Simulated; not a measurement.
# Dielectric response of CaSe (001) films, part 4 of 5

Aim: the electronic and static ε of rocksalt CaSe (001) from films of several thicknesses in a field.

Plane-wave DFT, PBEsol, built-in PAW.

So far. Step 17 (Response with the atoms relaxed, 10 atoms, units 5): The induced dipole is that of a conductor 14.22 Å thick. Step 18 (Relaxing the film, 16 atoms, units 8): The gap is 1.98 eV, with the valence edge 4.77 eV and the conduction edge 2.79 eV under the upper vacuum level.

## Step 19: The series together

Times are for 4 threads of Arm Neoverse V1, shared host. Results by setting:

```
no.  units  gap by band count (eV)  ionisation energy, upper face (eV)  electron affinity, upper face (eV)     time  memory (GiB)
  1      3                   2.152                               4.781                               2.629     21 s          0.79
  2      5                   2.042                               4.788                               2.746     50 s           1.2
  3      8                   1.979                               4.774                               2.795  2.2 min           2.0
```

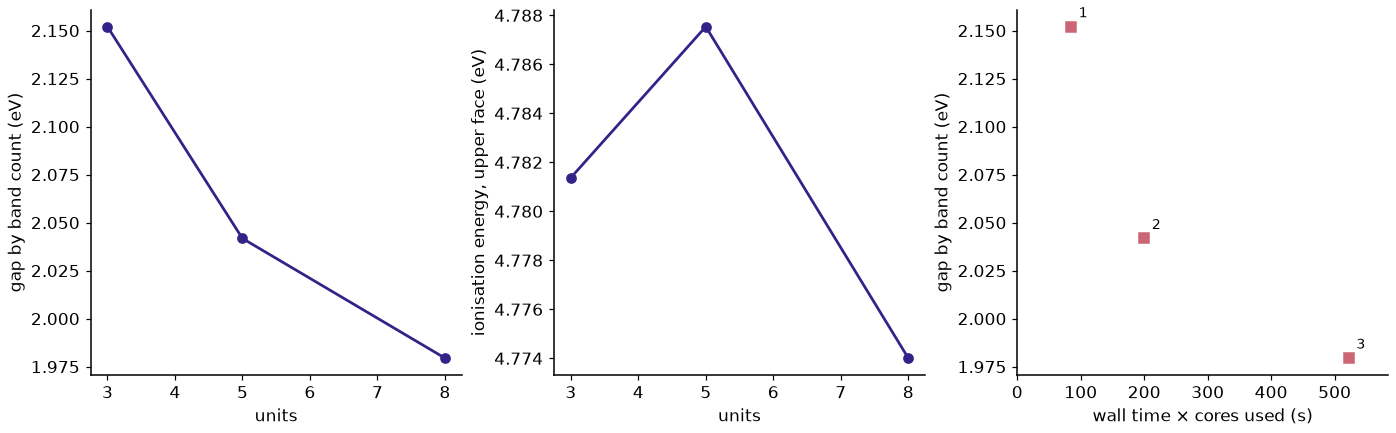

The series as plots; the last panel sets the first result against cost, with the runs numbered as in the table.

The valence density, planar mean (3) oscillates, so the rows of the table below give means over windows of 2.5 Å about each position, cut where the curve ends. Its maxima inside the range that stand out by 2 % of the span (Å: e/Å³): 9.0: 1.57, 12.0: 1.60, 14.9: 1.57. Its minima: 10.5: 0.0780, 13.5: 0.0780.

The runs together. Valence density, planar mean against z; means over each step:

```
z (Å)  3 (e/Å³)  5 (e/Å³)  8 (e/Å³)
  2.5         0         0         0
  5.0    1.8e-4    1.6e-4    1.4e-4
  7.5     0.142     0.130     0.113
 10.0     0.492     0.501     0.512
 12.5     0.564     0.566     0.568
 15.0     0.575     0.579     0.579
 17.5   0.00698     0.574     0.573
 20.0    1.1e-5     0.539     0.530
 22.5         0    0.0786     0.390
```

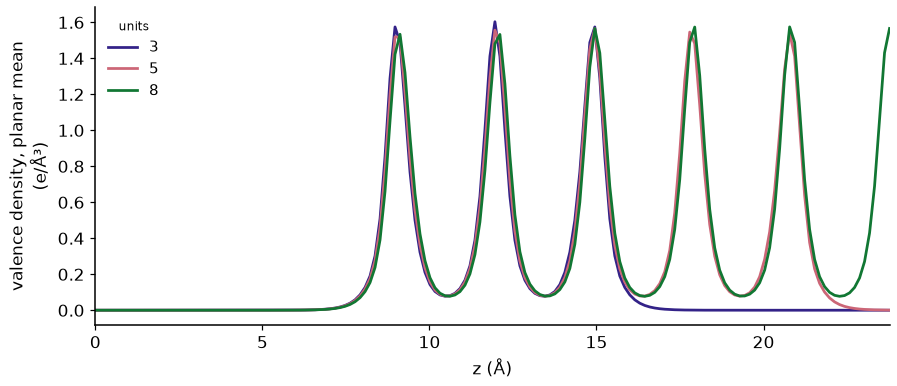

Valence density, planar mean against z.

## Step 20: The relaxed film, single point, 16 atoms, units 8

The next thickness, treated alike, so that differences show the interior and the faces cancel.

Contents of input.yaml:

```yaml
crystal:
  lattice:
    - [4.18607214, 0.0, 0.0]
    - [0.0, 4.18607214, 0.0]
    - [0.0, 0.0, 38.72]
  atoms:
    - { symbol: Ca, position: [0.5, 0.5, 0.2378050435] }
    - { symbol: Se, position: [0.0, 0.0, 0.2343247269] }
    - { symbol: Ca, position: [0.0, 0.0, 0.3104611315] }
    - { symbol: Se, position: [0.5, 0.5, 0.3115416461] }
    - { symbol: Ca, position: [0.5, 0.5, 0.3868593969] }
    - { symbol: Se, position: [0.0, 0.0, 0.3864836223] }
    - { symbol: Ca, position: [0.0, 0.0, 0.4621278945] }
    - { symbol: Se, position: [0.5, 0.5, 0.4622968595] }
    - { symbol: Ca, position: [0.5, 0.5, 0.5378721069] }
    - { symbol: Se, position: [0.0, 0.0, 0.537703131] }
    - { symbol: Ca, position: [0.0, 0.0, 0.6131406055] }
    - { symbol: Se, position: [0.5, 0.5, 0.6135163725] }
    - { symbol: Ca, position: [0.5, 0.5, 0.6895388726] }
    - { symbol: Se, position: [0.0, 0.0, 0.6884583542] }
    - { symbol: Ca, position: [0.0, 0.0, 0.7621949601] }
    - { symbol: Se, position: [0.5, 0.5, 0.765675276] }
kpoints:
  mp_grid: { grid: [6, 6, 1] }
hamiltonian:
  xc: pbesol
scf:
  occupations: { method: fixed }
  convergence: { dr2_threshold: 1.0e-09 }
efield:
  axis: 3
  dipole_correction: true
  ramp_position: 0.97
  ramp_width: 0.06
output:
  eigenvalues: true
  dos: { projected: true, e_range: [-7, 7] }
  write_potential: true
  write_density: true
  volumetric_format: npy
checkpoint:
  write: end8.run
  compress: false
  write_wavefunctions: false
```

Run with:

```bash
$ dft run input.yaml --threads 4 --pin off --max-ram 8192MiB --backend cpu --events-out ev --progress --plain --runs-dir out
```

Numbers of over 12 decimals in the logs are rounded to 6 here.

Log:

```text
[...]
Crystal: 16 atoms, lattice volume = 678.498 Å³
Basis set: ecut = 420 eV, 13137 PW (Γ)
Bands: 125, of which v1, the nominal top of the filled ones, is band 104 counted from 1 (103 counted from 0)
Symmetry: 8 space group operations
k-points: 10 of 36
[...]
k-point 0: bands = [... 100 lower, 2.3002, 2.3002, 2.3823, 2.3823, 4.3618, 4.4717, 4.6517, 4.9161, ... 17 higher]
  k-point 1: bands = [... 100 lower, 1.9455, 2.0492, 2.0903, 2.0946, 5.0237, 5.1139, 5.2586, 5.4658, ... 17 higher]
  k-point 2: bands = [... 100 lower, 1.5930, 1.5931, 1.6441, 1.6477, 5.9960, 6.0123, 6.2694, 6.3072, ... 17 higher]
  k-point 9: bands = [... 100 lower, 1.3989, 1.3989, 1.8158, 1.8158, 4.4743, 4.4743, 4.8792, 4.8792, ... 17 higher]
[key lines of the parts left out:]
SCF converged after 10 iterations
Free energy (F): -57775.323448 eV
Fermi energy:    2.382345 eV
Dipole field:    D = -0.000003 V/Å  (p = -0.000013 e·Å, saw-weighted, corrected)
Work function:   Φ+ = 4.7741 eV   Φ− = 4.7739 eV
```

Wall time 48 s (4 threads of Arm Neoverse V1, shared host); peak memory 2.2 GiB.

Running mean over 2.96 Å of the planar mean; the ramp of the sawtooth is left out. Table of electron's electrostatic potential energy less the highest filled level by z:

```
z (Å)  electron's electrostatic potential energy less the highest filled level (eV)
    4                                                                          4.77
    6                                                                          4.70
    8                                                                        -0.154
   10                                                                         -2.28
   12                                                                         -2.18
   14                                                                         -2.21
   16                                                                         -2.26
   18                                                                         -2.15
   20                                                                         -2.22
   22                                                                         -2.29
   24                                                                         -2.14
   26                                                                         -2.19
   28                                                                         -2.49
   30                                                                         -1.88
   32                                                                          4.27
   34                                                                          4.77
```

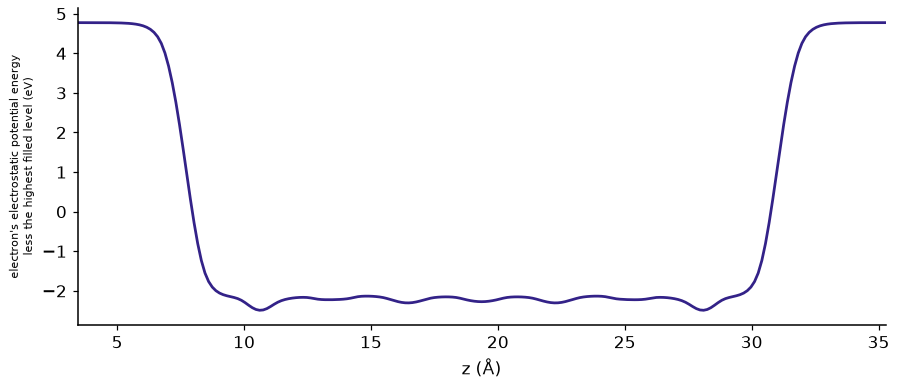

Electron's electrostatic potential energy less the highest filled level, plotted against z.

The gap is 1.98 eV, with the valence edge 4.77 eV and the conduction edge 2.79 eV under the upper vacuum level.

## Step 21: Atoms held, 16 atoms, units 8, field 0.1 V/Å

input.yaml, as its differences from that of step 20:

```diff
@@ -28,3 +28,3 @@
   occupations: { method: fixed }
-  convergence: { dr2_threshold: 1.0e-09 }
+  convergence: { dr2_threshold: 1.0e-10 }
 efield:
@@ -34,5 +34,4 @@
   ramp_width: 0.06
+  amplitude: 0.1
 output:
-  eigenvalues: true
-  dos: { projected: true, e_range: [-7, 7] }
   write_potential: true
@@ -40,5 +39 @@
   volumetric_format: npy
-checkpoint:
-  write: end8.run
-  compress: false
-  write_wavefunctions: false
```

Log:

```text
[...]
Crystal: 16 atoms, lattice volume = 678.498 Å³
Basis set: ecut = 420 eV, 13137 PW (Γ)
Bands: 125, of which v1, the nominal top of the filled ones, is band 104 counted from 1 (103 counted from 0)
Symmetry: 8 space group operations
k-points: 10 of 36
[...]
k-point 0: bands = [... 100 lower, 2.2878, 2.2878, 2.4695, 2.4695, 4.3108, 4.4799, 4.6658, 4.9215, ... 17 higher]
  k-point 1: bands = [... 100 lower, 1.9288, 2.0251, 2.1260, 2.2112, 4.9634, 5.1199, 5.2745, 5.4624, ... 17 higher]
  k-point 2: bands = [... 100 lower, 1.5575, 1.5717, 1.7386, 1.8119, 5.8140, 6.1728, 6.2110, 6.2558, ... 17 higher]
  k-point 9: bands = [... 100 lower, 1.4349, 1.4349, 1.6517, 1.9833, 4.4541, 4.4541, 4.8846, 4.8846, ... 17 higher]
[key lines of the parts left out:]
SCF converged after 13 iterations
Free energy (F): -57775.333108 eV
Fermi energy:    2.469548 eV
Dipole field:    D = 0.051527 V/Å  (p = 0.193207 e·Å, saw-weighted, corrected)
```

Wall time 50 s (4 threads); peak memory 2.1 GiB; 3.3 min of CPU time.

The dipole is 0.193 e·Å, and the gap on the mesh 1.841 eV.

## Step 22: Atoms held, 16 atoms, units 8, field -0.1 V/Å

input.yaml, as its differences from that of step 21:

```diff
@@ -34,3 +34,3 @@
   ramp_width: 0.06
-  amplitude: 0.1
+  amplitude: -0.1
 output:
```

Log:

```text
[...]
Crystal: 16 atoms, lattice volume = 678.498 Å³
Basis set: ecut = 420 eV, 13137 PW (Γ)
Bands: 125, of which v1, the nominal top of the filled ones, is band 104 counted from 1 (103 counted from 0)
Symmetry: 8 space group operations
k-points: 10 of 36
[...]
k-point 0: bands = [... 100 lower, 2.2878, 2.2878, 2.4696, 2.4696, 4.3108, 4.4799, 4.6658, 4.9215, ... 17 higher]
  k-point 1: bands = [... 100 lower, 1.9289, 2.0251, 2.1260, 2.2112, 4.9634, 5.1199, 5.2745, 5.4624, ... 17 higher]
  k-point 2: bands = [... 100 lower, 1.5575, 1.5717, 1.7386, 1.8119, 5.8140, 6.1728, 6.2110, 6.2558, ... 17 higher]
  k-point 9: bands = [... 100 lower, 1.4349, 1.4349, 1.6517, 1.9833, 4.4541, 4.4541, 4.8846, 4.8846, ... 17 higher]
[key lines of the parts left out:]
SCF converged after 13 iterations
Free energy (F): -57775.333108 eV
Fermi energy:    2.469553 eV
Dipole field:    D = -0.051527 V/Å  (p = -0.193206 e·Å, saw-weighted, corrected)
```

It took 48 s on 4 threads; peak memory 2.1 GiB; 3.1 min of CPU time.

The dipole is -0.193 e·Å, and the gap on the mesh 1.841 eV.

## Step 23: Response with the atoms held, 16 atoms, units 8

This step: plane-wave DFT, PBEsol, built-in PAW; response to a field along the normal, atoms held.

Local field over the applied field, running mean. From the potentials at -0.1 and 0.1 V/Å; running mean over 2.96 Å, taken twice. Table of local field over applied field by z:

```
z (Å)  local field over applied field
  5.0                           0.968
  7.5                           0.560
 10.0                           0.169
 12.5                           0.171
 15.0                           0.171
 17.5                           0.172
 20.0                           0.172
 22.5                           0.171
 25.0                           0.172
 27.5                           0.163
 30.0                           0.295
 32.5                           0.838
```

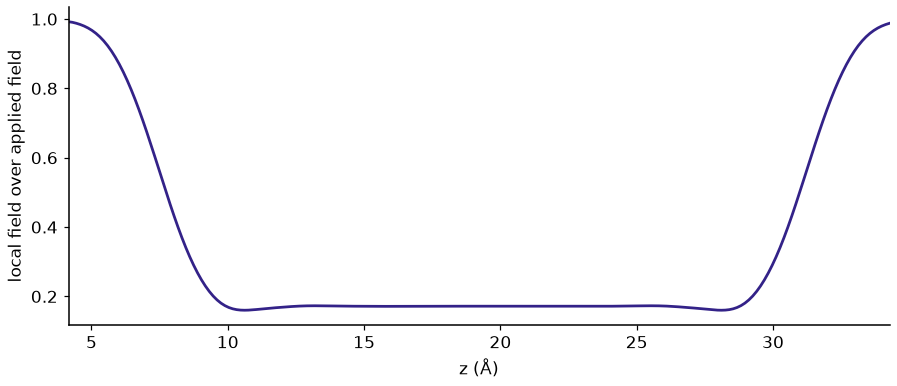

Local field over applied field against z.

The induced dipole is that of a conductor 19.95 Å thick.

## Step 24: Field on, atoms free, 16 atoms, units 8, field 0.05 V/Å

This step: plane-wave DFT, PBEsol, built-in PAW.

The same pair of relaxations in the field for this thickness.

input.yaml, as its differences from that of step 22:

```diff
@@ -34,3 +34,6 @@
   ramp_width: 0.06
-  amplitude: -0.1
+  amplitude: 0.05
+relax:
+  f_tol: 0.0006
+  max_steps: 70
 output:
```

Log:

```text
[...]
Crystal: 16 atoms, lattice volume = 678.498 Å³
Basis set: ecut = 420 eV, 13137 PW (Γ), exchange–correlation on 60×60×540 points (8 copies of the dense FFT grid, shifted against one another)
Bands: 125, of which v1, the nominal top of the filled ones, is band 104 counted from 1 (103 counted from 0)
Symmetry: 8 space group operations
k-points: 10 of 36
[...]
- { symbol: Se, position: [0.5, 0.5, 0.462264] }
    - { symbol: Ca, position: [0.5, 0.5, 0.537914] }
    - { symbol: Se, position: [0, 0.0, 0.537669] }
    - { symbol: Ca, position: [0, 0.0, 0.613187] }
    - { symbol: Se, position: [0.5, 0.5, 0.613480] }
    - { symbol: Ca, position: [0.5, 0.5, 0.689568] }
    - { symbol: Se, position: [0, 0.0, 0.688443] }
    - { symbol: Ca, position: [0, 0.0, 0.762259] }
    - { symbol: Se, position: [0.5, 0.5, 0.765594] }
[key lines of the parts left out:]
SCF converged after 5 iterations
Free energy (F): -57775.326171 eV
Fermi energy:    2.389971 eV
Dipole field:    D = 0.028705 V/Å  (p = 0.107633 e·Å, saw-weighted, corrected)
```

Elapsed: 1.7 min, on 4 threads; peak memory 2 GiB.

The relaxation took 4 steps and lowered the energy by 2.8e-4 eV; the largest force on the free atoms ends at 2.1e-4 eV/Å.

The dipole is 0.108 e·Å, and the gap on the mesh 1.967 eV.

## Step 25: Field on, atoms free, 16 atoms, units 8, field -0.05 V/Å

The opposite sign, again from the field-free geometry; the difference of the two cancels what relaxes without a field.

input.yaml, as its differences from that of step 24:

```diff
@@ -34,3 +34,3 @@
   ramp_width: 0.06
-  amplitude: 0.05
+  amplitude: -0.05
 relax:
```

Log:

```text
[...]
Crystal: 16 atoms, lattice volume = 678.498 Å³
Basis set: ecut = 420 eV, 13137 PW (Γ), exchange–correlation on 60×60×540 points (8 copies of the dense FFT grid, shifted against one another)
Bands: 125, of which v1, the nominal top of the filled ones, is band 104 counted from 1 (103 counted from 0)
Symmetry: 8 space group operations
k-points: 10 of 36
[...]
- { symbol: Se, position: [0.5, 0.5, 0.462331] }
    - { symbol: Ca, position: [0.5, 0.5, 0.537833] }
    - { symbol: Se, position: [0, 0.0, 0.537736] }
    - { symbol: Ca, position: [0, 0.0, 0.613094] }
    - { symbol: Se, position: [0.5, 0.5, 0.613563] }
    - { symbol: Ca, position: [0.5, 0.5, 0.689511] }
    - { symbol: Se, position: [0, 0.0, 0.688480] }
    - { symbol: Ca, position: [0, 0.0, 0.762135] }
    - { symbol: Se, position: [0.5, 0.5, 0.765761] }
[key lines of the parts left out:]
SCF converged after 5 iterations
Free energy (F): -57775.326171 eV
Fermi energy:    2.389971 eV
Dipole field:    D = -0.028705 V/Å  (p = -0.107633 e·Å, saw-weighted, corrected)
```

Elapsed: 1.8 min, on 4 threads; peak memory 2 GiB; 6.9 min of CPU time.

The relaxation took 4 steps and lowered the energy by 2.8e-4 eV; the largest force on the free atoms ends at 2.1e-4 eV/Å.

The dipole is -0.108 e·Å, and the gap on the mesh 1.967 eV.

## Step 26: Response with the atoms relaxed, 16 atoms, units 8

This step: plane-wave DFT, PBEsol, built-in PAW; response to a field along the normal, atoms relaxed.

Local field over the applied field, running mean. From the potentials at -0.05 and 0.05 V/Å; running mean over 2.96 Å, taken twice. The local field over applied field by z:

```
z (Å)  local field over applied field
  5.0                           0.963
  7.5                           0.493
 10.0                          0.0480
 12.5                          0.0988
 15.0                          0.0792
 17.5                          0.0844
 20.0                          0.0893
 22.5                          0.0792
 25.0                          0.0969
 27.5                          0.0601
 30.0                           0.202
 32.5                           0.823
```

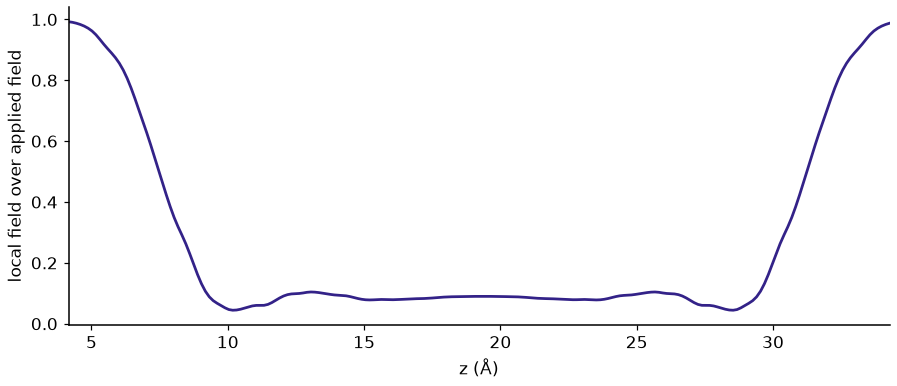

Local field over applied field, plotted against z.

The induced dipole is that of a conductor 22.23 Å thick.

## Step 27: Electronic ε from the series

This step: plane-wave DFT, PBEsol, built-in PAW; permittivity from the thickness series, atoms held.

Each added layer adds t(1 − 1/ε) to the dipole term, so the slope against thickness gives ε without a choice of where the film ends.

This step gave:

```
slope                : 0.8270
intercept of the fit : 2.934 Å
ε of the interior    : 5.779
```

The equivalent conductor thickness by distance between the outer atoms:

```
distance between the outer atoms (Å)  equivalent conductor thickness (Å)
                                5.93                                7.84
                               11.79                                12.7
                               20.57                                20.0
```

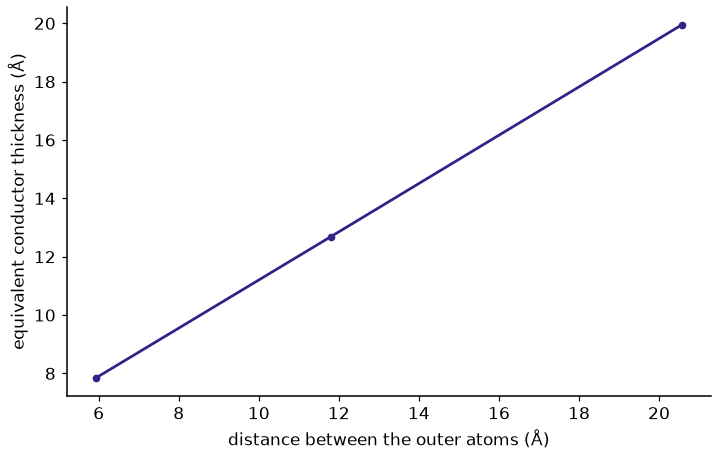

Equivalent conductor thickness against distance between the outer atoms.

By hand, from the thinnest and the thickest film: slope = (19.951 − 7.842) / (20.574 − 5.929) = 0.827, so ε = 1/(1 − 0.827) = 5.77.

## Step 28: Static ε from the series

This step: plane-wave DFT, PBEsol, built-in PAW; permittivity from the thickness series, atoms relaxed.

The same fit for the relaxed films. The nearer its slope lies to 1, the more ε hangs on small errors.

This step gave:

- slope: 0.9087
- intercept of the fit: 3.523 Å
- ε of the interior: 10.96

Table of equivalent conductor thickness by distance between the outer atoms:

```
distance between the outer atoms (Å)  equivalent conductor thickness (Å)
                                5.93                                8.93
                               11.79                                14.2
                               20.57                                22.2
```

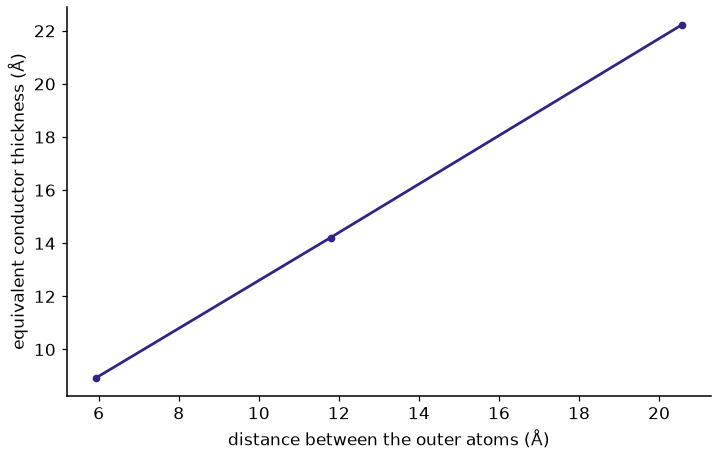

Equivalent conductor thickness against distance between the outer atoms.

By hand, from the thinnest and the thickest film: slope = (22.229 − 8.926) / (20.574 − 5.929) = 0.908, so ε = 1/(1 − 0.908) = 10.9. One nm of such a film has the capacitance of 3.9/10.9 = 0.36 nm of SiO₂ (its equivalent oxide thickness).

(Continued in part 5 of 5.)

[Logs are printed without paths, hosts, clocks, repeated set-up lines and the standing remarks that a program may print on its own settings, such as how far it seeks lower states.]

[Hosts, paths, dates, database ids (printed as entryN), source tags and the programs' standing remarks are cut or masked in the printed files.]

[Maps of the electrostatic potential energy from the program leave out the sawtooth potential of an applied field or a dipole correction, so their vacuum need not be flat; planar profiles and work functions include it.]
